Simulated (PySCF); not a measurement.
**Ta⁺: atomic calculation**

System: Ta⁺, configuration 1s2 2s2 2p6 3s2 3p6 3d10 4s2 4p6 4d10 4f14 5s2 5p6 5d2 6s2, multiplicity 3.
Method: unrestricted BP86, x2c-TZVPPall plus 1 even-tempered diffuse shell per l, spin-free X2C-1e, Gaussian nucleus (PySCF).

## The input
```python
from pyscf import gto, scf, dft, mp, cc
import basis_set_exchange as bse
mol = gto.M(atom="Ta 0 0 0", charge=1, spin=2, symmetry="D2h",
            basis=gto.basis.parse(bse.get_basis("x2c-TZVPPall", elements=["Ta"], fmt="nwchem", augment_diffuse=1)),
            nucmod="G")
mf = dft.UKS(mol, xc="B88,P86").sfx2c1e()
mf.irrep_nelec = {'Ag': (11, 10), 'B1g': (3, 2), 'B2g': (2, 2), 'B3g': (2, 2), 'Au': (1, 1), 'B1u': (6, 6), 'B2u': (6, 6), 'B3u': (6, 6)}
mf.kernel()
```

The script is an equivalent of what the driver set up; the driver started from orbitals of its own, so the log can be shorter than this script's would be, and it computed the properties (radii, ⟨L²⟩, response) afterwards. It held the occupations shell by shell, which the script's counts by irreducible representation don't always enforce.

Hardware: 1 CPU thread, shared host.

## Output (extracts)
```
damping factor = 0
level_shift factor = 0
DIIS = <class 'pyscf.scf.diis.CDIIS'>
diis_start_cycle = 1
diis_space = 10
diis_damp = 0
SCF conv_tol = 1e-09
SCF conv_tol_grad = None
number electrons alpha = 37  beta = 35
XC functionals = B88,P86
    A. D. Becke.,  Phys. Rev. A 38, 3098 (1988)
    J. P. Perdew.,  Phys. Rev. B 33, 8822 (1986)
cycle= 1 E= -15606.8877234049  delta_E= -0.0319  |g|= 0.353  |ddm|= 0.752
cycle= 2 E= -15606.8811528248  delta_E= 0.00657  |g|= 0.429  |ddm|= 0.379
cycle= 3 E= -15606.8992335084  delta_E= -0.0181  |g|= 0.00822  |ddm|= 0.25
cycle= 4 E= -15606.8992558991  delta_E= -2.24e-05  |g|= 0.00233  |ddm|= 0.0245
cycle= 5 E= -15606.8992567808  delta_E= -8.82e-07  |g|= 0.000107  |ddm|= 0.00236
cycle= 6 E= -15606.8992567824  delta_E= -1.63e-09  |g|= 1.48e-06  |ddm|= 0.000168
cycle= 7 E= -15606.8992567824  delta_E= -2.55e-11  |g|= 7.77e-08  |ddm|= 7.27e-06
converged SCF energy = -15606.8992567824  <S^2> = 2.0018017  2S+1 = 3.0012009
```

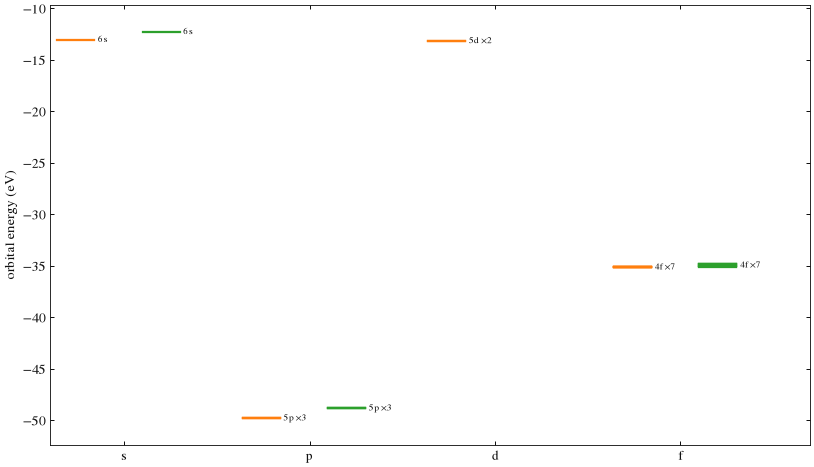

Fig. 1: Orbital energies of the mean field, from the top down to −49.8 eV, by angular momentum, α spin at the left of each column and β at the right; ×n counts the orbitals under one label. Empty levels that the record names by l alone aren't drawn. The highest filled orbital is 6s β at −12.3 eV, the lowest empty one d α at −12.6 eV.

## Key numbers

- outcome: converged
- total energy: −15606.8993 hartree
- ⟨S²⟩: 2.002
- ⟨L²⟩: 12.01
- SCF iterations: 7
- CPU time: 6.2 s (integrals apart)

## Remarks

This is not the ground configuration of the species.
